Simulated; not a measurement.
# How fast a defect catches an electron: V_N in AlN

An N vacancy (V_N) in AlN (P6₃mc), in a supercell of 96 atoms. It takes up an electron and goes from charge +1 to 0, without light: the energy goes into the lattice (LDA curves).

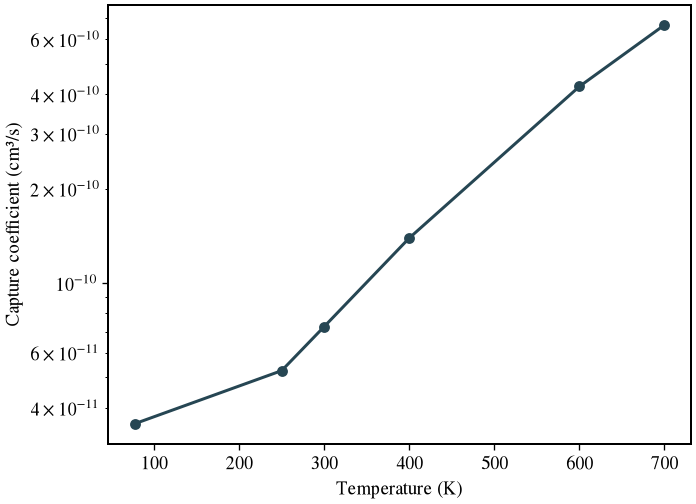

At 300 K the coefficient is 7.3 × 10⁻¹¹ cm³/s. With 1 × 10¹⁷ such defects per cm³ a free electron would last about 1.4 × 10⁻⁷ s if nothing else caught it; capture with light isn't counted. From 77 to 700 K it changes by a factor of 19, upwards, as is usual for capture by vibrations. Only one effective coordinate of the defect is counted, no long-range polar vibration of the host. In LDA each capture sets 0.92 eV free, which goes into vibrations; as the gap is too small there, the true figure may well be larger. Such rates depend exponentially on the curves, so errors of a power of ten or more are common, and a semilocal functional misplaces the level.

Values given without a source come from calculations.

Measured cost of this study's runs, whether or not they are used above, all on 4 threads of Arm Neoverse N1, shared host:

| run | level | formula | atoms | charge | k-mesh | cutoff | runs | wall time |
| --- | --- | --- | --- | --- | --- | --- | --- | --- |
| relaxation of atoms | LDA, spin-polarised | Al48N47 | 95 | 0 to +2 | 1×1×1 | 420 eV | 2 | 2.6 to 6 min each |
| relaxation of atoms | LDA | Al48N47 | 95 | +1 | 1×1×1 | 420 eV | 1 | 48 s |
| relaxation of atoms | LDA | AlN | 12 | 0 | 2×2×2 | 420 eV | 1 | 1.2 s |
| SCF and fields at the nuclei | LDA, spin-polarised | Al48N47 | 95 | 0 to +2 | 1×1×1 | 420 eV | 2 | 50 to 53 s each |
| SCF | LDA | Al48N47 | 95 | +1 | 1×1×1 | 420 eV | 1 | 20 s |
| SCF | LDA, spin-polarised | Al48N47 | 95 | 0 | 1×1×1 | 420 eV to 820 eV | 3 | 39 s to 1.8 min each |
| SCF | LDA | AlN | 12 | 0 | 2×2×2 | 420 eV | 1 | 0.79 s |
| SCF and bands | LDA | AlN | 4 | 0 | 10×10×6 | 420 eV | 2 | 2.8 to 3 s each |
| SCF, from a saved state | LDA | Al48N47 | 95 | +1 | 1×1×1 | 420 eV | 5 | 8.1 to 18 s each |
| SCF, from a saved state | LDA, spin-polarised | Al48N47 | 95 | 0 | 1×1×1 | 420 eV to 820 eV | 9 | 17 to 99 s each |
| SCF and states at listed k-points, from a saved state | LDA | AlN | 4 | 0 | 10×10×6 | 420 eV | 1 | 1.3 s |
| capture-carriers (post-processing) | LDA | Al48N47 | 95 | 0 | – | – | 1 | 0.44 s |

Each time is that of one step. Some steps read the files of earlier runs, which need not all be listed here.
